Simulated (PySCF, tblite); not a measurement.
# C₃H₁₆AlF₃Ge₅O, an adsorbate on a surface model (Ge 5-ring): infrared bands, NMR shifts and interaction energy

Aim: the infrared bands, NMR shifts and interaction energy of `[CH3][Al]([CH3])[O][GeH]1[GeH2][GeH2][GeH2][GeH2]1` with `FC(F)F`.

Programs: tblite 0.8.0 and PySCF 2.14.0. All values are calculated, for the isolated system unless a continuum is named. Atoms count from 0, parts from 1.

### Step 1. Starting point

29 atoms, charge 0, multiplicity 1; geometry: rigid parts in contact. Parts: 1 = atoms 0–23, `[CH3][Al]([CH3])[O][GeH]1[GeH2][GeH2][GeH2][GeH2]1`, charge 0; 2 = atoms 24–28, `FC(F)F`, charge 0.

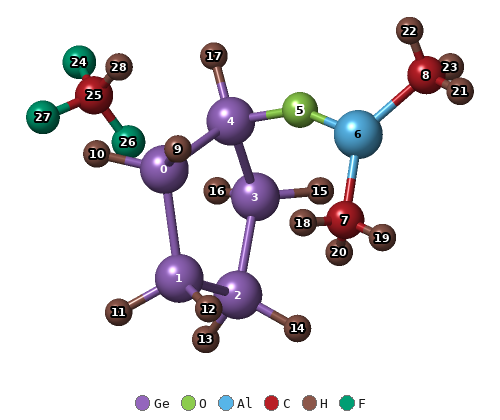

The starting geometry (germanium purple, oxygen green, aluminium blue, carbon red, hydrogen brown, fluorine teal), atoms numbered.

### Step 2. Search for minima with GFN2-xTB

Job settings and geometry (Å):

```
{"job": {"kind": "dock", "xc": "GFN2-xTB", "basis": "xTB"}, "charge": 0, "multiplicity": 1, "parts": [{"atoms": "0-23", "charge": 0, "multiplicity": 1}, {"atoms": "24-28", "charge": 0, "multiplicity": 1}]}
Ge    -0.934734     1.651257     1.824178
Ge     1.316571     1.028323     2.443390
Ge     1.549627    -1.356788     2.122420
Ge    -0.581354    -2.233365     1.403301
Ge    -1.888022    -0.301241     0.739892
O     -1.500471    -0.070971    -0.961508
Al    -0.428901     0.247616    -2.215080
C      1.386835     0.775747    -1.553040
C     -1.176567     0.004477    -4.037677
H     -0.945436     2.880032     0.933296
H     -1.693418     2.128091     3.051384
H      1.623485     1.394139     3.884540
H      2.384327     1.807828     1.699477
H      2.049008    -2.038027     3.383396
H      2.656263    -1.693112     1.139439
H     -0.428479    -3.255412     0.293304
H     -1.223058    -3.044711     2.515080
H     -3.423362    -0.433370     0.735946
H      1.324454     1.676778    -0.927759
H      2.111257     0.981732    -2.342663
H      1.819715    -0.007843    -0.916076
H     -0.476689     0.337586    -4.805711
H     -2.107383     0.564476    -4.167563
H     -1.413669    -1.043241    -4.241966
F     -4.534407    -0.990823     3.982411
C     -3.528920    -0.218431     3.588363
F     -2.457241    -0.982339     3.412517
F     -3.267644     0.654878     4.553835
H     -3.787932     0.306068     2.652120
```

Level: GFN2-xTB search for minima from random contacts, gas phase.

Started as:

```sh
OMP_NUM_THREADS=1 python cluster_run.py task.json out
```

The driver reads the jobs from task.json and runs them one after another.

The log of the run:

```text
step      E/eV     max force
  0   -1188.03077    0.680
  1   -1188.04021    0.363
  2   -1188.04716    0.220
  3   -1188.05153    0.179
  4   -1188.05592    0.193
  5   -1188.06031    0.209
  6   -1188.06633    0.201
  7   -1188.07317    0.225
  8   -1188.07879    0.164
  9   -1188.08263    0.141
 10   -1188.08603    0.152
 11   -1188.08928    0.161
 12   -1188.09258    0.144
 13   -1188.09620    0.200
 14   -1188.10037    0.222
 15   -1188.10483    0.169
 16   -1188.10866    0.149
 17   -1188.11133    0.108
 18   -1188.11316    0.098
 19   -1188.11447    0.095
 20   -1188.11540    0.068
 21   -1188.11615    0.068
 22   -1188.11702    0.079
 23   -1188.11823    0.129
 24   -1188.11956    0.124
 25   -1188.12056    0.066
 26   -1188.12111    0.048
 27   -1188.12151    0.053
 28   -1188.12202    0.079
 29   -1188.12256    0.072
 30   -1188.12300    0.048
 31   -1188.12334    0.038
 32   -1188.12367    0.042
 33   -1188.12405    0.054
 34   -1188.12445    0.061
 35   -1188.12477    0.047
 36   -1188.12500    0.034
 37   -1188.12520    0.032
 38   -1188.12537    0.042
 39   -1188.12554    0.037
 40   -1188.12571    0.034
 41   -1188.12588    0.031
 42   -1188.12606    0.036
 43   -1188.12626    0.043
 44   -1188.12645    0.033
 45   -1188.12662    0.033
 46   -1188.12679    0.029
 47   -1188.12698    0.034
 48   -1188.12716    0.038
 49   -1188.12733    0.030
 50   -1188.12747    0.025
 51   -1188.12764    0.035
 52   -1188.12787    0.047
 53   -1188.12820    0.050
 54   -1188.12858    0.046
 55   -1188.12895    0.043
 56   -1188.12935    0.052
 57   -1188.12989    0.062
 58   -1188.13056    0.064
 59   -1188.13123    0.056
 60   -1188.13180    0.052
 61   -1188.13241    0.059
 62   -1188.13326    0.111
 63   -1188.13449    0.123
 64   -1188.13563    0.135
 65   -1188.13689    0.066
 66   -1188.13748    0.042
 67   -1188.13780    0.041
 68   -1188.13834    0.045
 69   -1188.13900    0.061
 70   -1188.14000    0.075
 71   -1188.14127    0.112
 72   -1188.14266    0.114
 73   -1188.14374    0.082
 74   -1188.14366    0.134
 75   -1188.14490    0.062
 76   -1188.14531    0.069
 77   -1188.14672    0.067
 78   -1188.14762    0.088
 79   -1188.14979    0.112
 80   -1188.15195    0.122
 81   -1188.15516    0.131
 82   -1188.15755    0.129
 83   -1188.16051    0.139
 84   -1188.16336    0.149
 85   -1188.16568    0.109
 86   -1188.16703    0.110
 87   -1188.16811    0.075
 88   -1188.16952    0.079
 89   -1188.17136    0.081
 90   -1188.17326    0.076
 91   -1188.17461    0.068
 92   -1188.17567    0.061
 93   -1188.17677    0.065
 94   -1188.17790    0.068
 95   -1188.17897    0.065
 96   -1188.17987    0.071
 97   -1188.18071    0.086
 98   -1188.18166    0.091
 99   -1188.18273    0.075
100   -1188.18377    0.073
101   -1188.18465    0.062
102   -1188.18545    0.069
103   -1188.18629    0.057
104   -1188.18718    0.072
105   -1188.18805    0.062
106   -1188.18872    0.057
107   -1188.18922    0.044
108   -1188.18964    0.038
109   -1188.19001    0.040
110   -1188.19033    0.046
111   -1188.19060    0.045
112   -1188.19085    0.036
113   -1188.19113    0.037
114   -1188.19149    0.039
115   -1188.19194    0.047
116   -1188.19242    0.041
117   -1188.19285    0.038
118   -1188.19323    0.034
119   -1188.19357    0.029
120   -1188.19386    0.032
121   -1188.19413    0.051
122   -1188.19442    0.052
123   -1188.19473    0.038
124   -1188.19506    0.034
125   -1188.19536    0.037
126   -1188.19561    0.046
127   -1188.19584    0.035
128   -1188.19609    0.032
129   -1188.19638    0.035
130   -1188.19675    0.050
131   -1188.19722    0.055
132   -1188.19781    0.061
133   -1188.19852    0.057
134   -1188.19929    0.051
135   -1188.20000    0.066
136   -1188.20057    0.060
137   -1188.20105    0.061
138   -1188.20152    0.087
139   -1188.20214    0.058
140   -1188.20317    0.063
141   -1188.20399    0.076
142   -1188.20488    0.060
143   -1188.20562    0.056
144   -1188.20621    0.041
145   -1188.20644    0.101
146   -1188.20690    0.039
147   -1188.20722    0.037
148   -1188.20796    0.068
149   -1188.20870    0.103
150   -1188.20998    0.120
151   -1188.21124    0.087
152   -1188.21233    0.057
153   -1188.21312    0.046
154   -1188.21355    0.099
155   -1188.21410    0.087
156   -1188.21455    0.050
157   -1188.21513    0.044
158   -1188.21547    0.048
159   -1188.21618    0.053
160   -1188.21679    0.060
161   -1188.21741    0.059
162   -1188.21795    0.049
163   -1188.21864    0.069
164   -1188.21947    0.083
165   -1188.21998    0.184
166   -1188.22125    0.073
167   -1188.22233    0.051
168   -1188.22419    0.073
169   -1188.22536    0.082
170   -1188.22684    0.077
171   -1188.22808    0.073
172   -1188.22902    0.083
173   -1188.23007    0.064
174   -1188.23153    0.111
175   -1188.23335    0.132
176   -1188.23494    0.122
177   -1188.23756    0.106
178   -1188.24055    0.109
179   -1188.24391    0.121
180   -1188.24682    0.109
181   -1188.24535    0.406
182   -1188.25084    0.125
183   -1188.25235    0.068
184   -1188.25392    0.086
185   -1188.25597    0.117
186   -1188.25755    0.119
187   -1188.26000    0.109
188   -1188.26174    0.076
189   -1188.26298    0.085
190   -1188.26409    0.079
191   -1188.26518    0.067
192   -1188.26647    0.065
193   -1188.26758    0.079
194   -1188.26887    0.081
195   -1188.27011    0.078
196   -1188.27130    0.061
197   -1188.27234    0.076
198   -1188.27332    0.069
199   -1188.27415    0.048
200   -1188.27476    0.043
201   -1188.27476    0.043
202   -1188.28141    0.144
203   -1188.28606    0.261
204   -1188.28277    0.243
205   -1188.29081    0.166
206   -1188.29254    0.285
207   -1188.29639    0.165
208   -1188.29976    0.183
209   -1188.30254    0.185
210   -1188.30655    0.066
211   -1188.30909    0.142
212   -1188.31123    0.206
213   -1188.31338    0.055
214   -1188.31519    0.054
215   -1188.31606    0.197
216   -1188.31634    0.123
217   -1188.31733    0.105
218   -1188.31771    0.108
219   -1188.31876    0.160
220   -1188.31893    0.088
221   -1188.32019    0.057
222   -1188.32066    0.116
223   -1188.32117    0.102
224   -1188.32164    0.110
225   -1188.32292    0.065
226   -1188.32383    0.133
227   -1188.32336    0.099
228   -1188.32602    0.057
229   -1188.32579    0.164
230   -1188.32696    0.125
231   -1188.32546    0.142
232   -1188.32782    0.060
233   -1188.32616    0.124
234   -1188.32846    0.046
235   -1188.32851    0.054
236   -1188.32889    0.040
237   -1188.32895    0.072
238   -1188.32910    0.053
239   -1188.32882    0.079
240   -1188.32943    0.039
241   -1188.32944    0.037
242   -1188.32969    0.024
243   -1188.32979    0.033
244   -1188.33005    0.026
245   -1188.33031    0.059
246   -1188.33067    0.057
247   -1188.33082    0.032
248   -1188.33103    0.019
249   -1188.33108    0.035
250   -1188.33124    0.034
251   -1188.33066    0.107
252   -1188.33148    0.083
253   -1188.33110    0.091
254   -1188.33190    0.037
255   -1188.33210    0.076
256   -1188.33228    0.055
257   -1188.33264    0.031
258   -1188.33277    0.070
259   -1188.33351    0.067
260   -1188.33433    0.085
261   -1188.33515    0.100
262   -1188.33648    0.088
263   -1188.33741    0.123
264   -1188.33760    0.120
265   -1188.33885    0.094
266   -1188.33371    0.305
267   -1188.33938    0.114
268   -1188.33465    0.222
269   -1188.34060    0.074
270   -1188.33833    0.195
271   -1188.34110    0.051
272   -1188.34004    0.159
273   -1188.34158    0.028
274   -1188.34165    0.041
275   -1188.34191    0.054
276   -1188.34235    0.081
277   -1188.34281    0.067
278   -1188.34341    0.059
279   -1188.34366    0.118
280   -1188.34446    0.073
281   -1188.34419    0.119
282   -1188.34419    0.119
283   -1188.34943    0.157
284   -1188.35101    0.050
285   -1188.35140    0.208
286   -1188.35261    0.028
287   -1188.35316    0.014

distinct minima (kcal/mol above the one taken): 0.00 1.52 1.88 3.68
binding energy -13.080 kcal/mol
```

Run time: 59 s. Hardware: 1 thread of AMD EPYC 9R45, shared host.

Along the way:

| step | energy from step 0 (eV) | largest force (eV/Å) |
| --- | --- | --- |
| 0 | 0.0000 | 0.6798 |
| 12 | -0.0618 | 0.1439 |
| 24 | -0.0888 | 0.1236 |
| 36 | -0.0942 | 0.0336 |
| 48 | -0.0964 | 0.0373 |
| 60 | -0.1010 | 0.0522 |
| 72 | -0.1119 | 0.1147 |
| 84 | -0.1326 | 0.1488 |
| 96 | -0.1491 | 0.0713 |
| 108 | -0.1589 | 0.0378 |
| 120 | -0.1631 | 0.0323 |
| 132 | -0.1670 | 0.0608 |
| 144 | -0.1754 | 0.0409 |
| 156 | -0.1838 | 0.0497 |
| 168 | -0.1934 | 0.0733 |
| 180 | -0.2160 | 0.1090 |
| 192 | -0.2357 | 0.0653 |
| 204 | -0.2520 | 0.2429 |
| 216 | -0.2856 | 0.1228 |
| 228 | -0.2952 | 0.0562 |
| 240 | -0.2987 | 0.0386 |
| 252 | -0.3007 | 0.0830 |
| 264 | -0.3068 | 0.1206 |
| 276 | -0.3116 | 0.0806 |
| 287 | -0.3224 | 0.0145 |

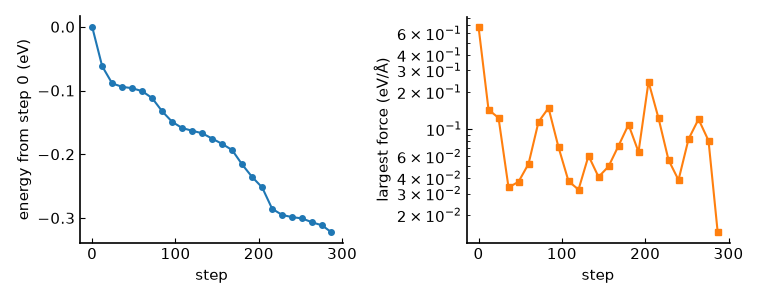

Energy and force, step by step.

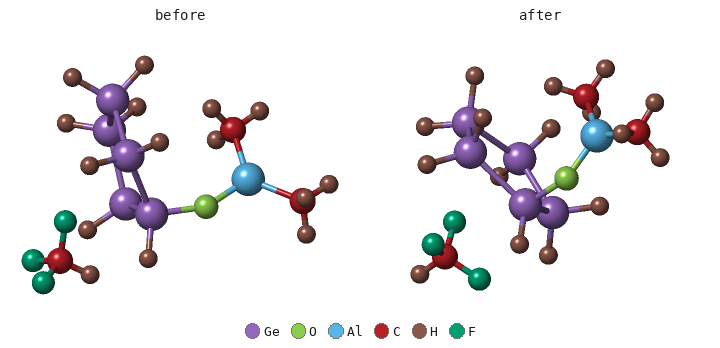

The geometry before (left) and after (right).

Close pairs (by a distance rule), those that changed most:

| bond | before (Å) | after (Å) | change (Å) |
| --- | --- | --- | --- |
| C25–F26 | 1.328 | 1.336 | +0.008 |
| Ge3–Ge4 | 2.425 | 2.430 | +0.005 |
| Ge1–Ge2 | 2.418 | 2.413 | -0.005 |
| Ge3–H15 | 1.517 | 1.521 | +0.004 |
| O5–Al6 | 1.680 | 1.675 | -0.004 |
| Ge0–Ge1 | 2.417 | 2.412 | -0.004 |
| Al6–C7 | 2.004 | 2.007 | +0.004 |
| Ge4–O5 | 1.760 | 1.764 | +0.004 |

Contacts between the parts in the structure taken on (a selection, picked against the atoms' radii; other short pairs can be missing):

| atoms | distance (Å) | kind (by distance and angle) | angle (°) |
| --- | --- | --- | --- |
| Ge0···F26 | 3.15 | tetrel bond | 178 |
| Ge4···F24 | 3.16 | tetrel bond | 157 |
| Ge1···F26 | 3.17 | tetrel bond | 180 |
| Ge2···F26 | 3.19 | tetrel bond | 178 |
| Ge4···F27 | 3.23 | tetrel bond | 157 |
| Ge3···F26 | 3.25 | tetrel bond | 173 |
| Ge4···F26 | 3.27 | tetrel bond | 157 |

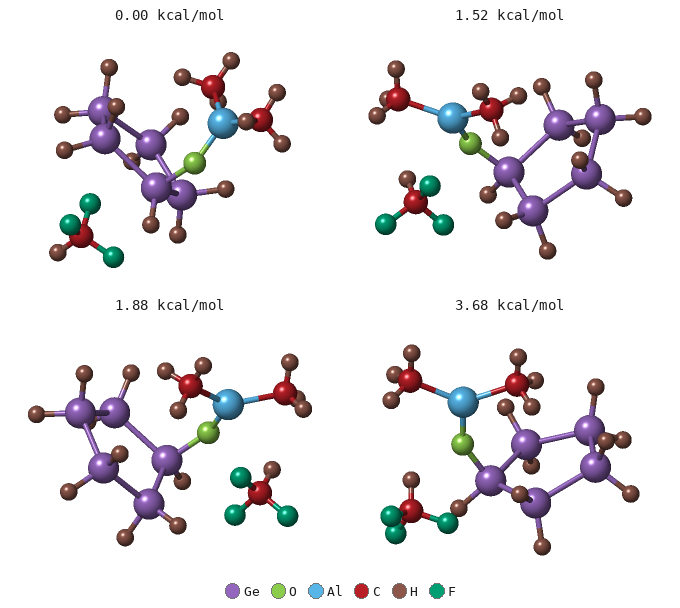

The minima found from 4 starts, with xTB energies counted from the lowest.

### Step 3. Infrared spectrum: GFN2-xTB

Job settings and geometry (Å):

```
{"job": {"kind": "ir", "xc": "GFN2-xTB", "basis": "xTB"}, "charge": 0, "multiplicity": 1, "parts": [{"atoms": "0-23", "charge": 0, "multiplicity": 1}, {"atoms": "24-28", "charge": 0, "multiplicity": 1}]}
Ge    -1.522727     1.813925     0.021034
Ge     0.448298     2.428086     1.269025
Ge     0.999710     0.626727     2.777450
Ge    -0.563418    -1.178983     2.438005
Ge    -2.039558    -0.478592     0.639512
O     -1.405064    -1.390664    -0.730131
Al    -0.050052    -1.734529    -1.653509
C      1.580621    -0.705698    -1.095851
C     -0.316577    -3.069279    -3.098116
H     -1.234064     1.877037    -1.470081
H     -2.621550     2.853464     0.181587
H      0.249146     3.722272     2.039042
H      1.617121     2.797055     0.370694
H      0.995435     1.120817     4.214626
H      2.444600     0.177242     2.627082
H      0.196551    -2.412930     1.976303
H     -1.179793    -1.649861     3.745927
H     -3.518169    -0.922299     0.683438
H      1.411620     0.377416    -1.175495
H      2.472910    -0.931388    -1.682581
H      1.832539    -0.898614    -0.043352
H      0.619451    -3.280398    -3.617227
H     -1.035418    -2.720817    -3.844631
H     -0.703662    -4.016665    -2.713169
F     -3.935188     1.527417     2.183198
C     -3.281716     1.305079     3.315503
F     -2.005144     1.647889     3.124685
F     -3.316951     0.002942     3.563902
H     -3.718386     1.882185     4.148093
```

With the program's defaults for keys left out, this is: GFN2-xTB harmonic vibrations, gas phase.

The log of the run:

```text
mode    cm-1     km/mol
  1      11.8      0.04
  2      26.2      0.42
  3      33.4      0.09
  4      36.1      0.13
  5      38.4      0.15
  6      43.9      0.03
  7      48.3      0.12
  8      52.1      2.08
  9      60.3      0.94
 10      84.2      2.73
 11      89.9      0.18
 12      97.6      2.73
 13     104.4      0.07
 14     106.6      0.34
 15     114.1      1.16
 16     117.5      0.43
 17     121.0      5.52
 18     134.1      2.38
 19     190.5      1.41
 20     194.0      6.28
 21     196.5      8.55
 22     216.3      6.08
 23     217.5      1.98
 24     247.0      0.03
 25     273.3      2.19
 26     276.9     31.30
 27     280.1      4.05
 28     295.4      0.37
 29     328.8     11.31
 30     350.1      2.18
 31     387.2     58.41
 32     452.0      0.96
 33     455.2     13.56
 34     488.6      0.21
 35     505.1      3.68
 36     521.9     26.89
 37     528.8     45.68
 38     548.2     33.54
 39     570.4    284.44
 40     584.3    340.35
 41     598.0    544.81
 42     606.0    231.96
 43     614.8    511.41
 44     617.9     99.94
 45     620.3     88.16
 46     635.2     32.71
 47     643.4    115.11
 48     657.6    123.33
 49     692.2    242.59
 50     838.9    123.08
 51     841.6     56.03
 52     846.7    415.66
 53     848.3    645.62
 54     859.8    340.53
 55    1037.7    239.48
 56    1064.3    122.64
 57    1076.5    193.83
 58    1223.3     14.07
 59    1226.6     19.06
 60    1279.4      0.45
 61    1291.1      5.33
 62    1447.8      2.96
 63    1450.4      0.08
 64    1454.7      2.37
 65    1456.4      2.06
 66    1644.0    881.27
 67    1763.3    157.25
 68    1782.0   1143.22
 69    1793.7    574.69
 70    1804.9    129.76
 71    1853.2      1.24
 72    1862.5    109.34
 73    1873.5     19.95
 74    1898.6   2299.78
 75    2873.2     24.76
 76    2883.8     77.45
 77    2898.4     13.15
 78    2941.2     21.40
 79    2950.3     22.14
 80    2967.9      1.36
 81    2973.1     75.79
```

Run time: 8.8 s. Hardware: 1 thread of AMD EPYC 9R45, shared host; peak memory 0.19 GiB.

The strongest bands and the atoms that carry them:

| cm⁻¹ | km/mol | atoms |
| --- | --- | --- |
| 598 | 544.8 | H9 32 %, H15 23 %, H14 15 % |
| 848 | 645.6 | H13 18 %, H14 18 %, H16 14 %, H15 13 % |
| 1644 | 881.3 | H17 97 % |
| 1782 | 1143.2 | H10 29 %, H16 22 %, H9 22 %, H15 20 % |
| 1794 | 574.7 | H14 25 %, H13 20 %, H16 12 %, H15 12 % |
| 1899 | 2299.8 | H11 21 %, H12 18 %, H13 16 %, H14 13 % |

Strongest bands of the parts alone (cm⁻¹, km/mol): part 1: 1664 (860), 1804 (1017), 1914 (2156); part 2: 1055 (125), 1089 (294), 1089 (294). Tight-binding stretches of bonds to Ge, As and heavier atoms can be hundreds of cm⁻¹ off.

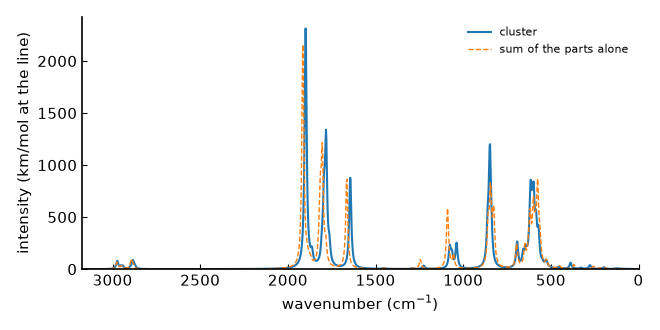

Infrared spectrum, unscaled, lines 14 cm⁻¹ wide, with the parts alone dashed.

On forming the cluster at 298.15 K and 1 atm (harmonic, kcal/mol): zero-point energy +0.72, all enthalpy terms beyond the electronic energy +1.13, −TΔS +11.83.

(Continued in part 2 of 4.)
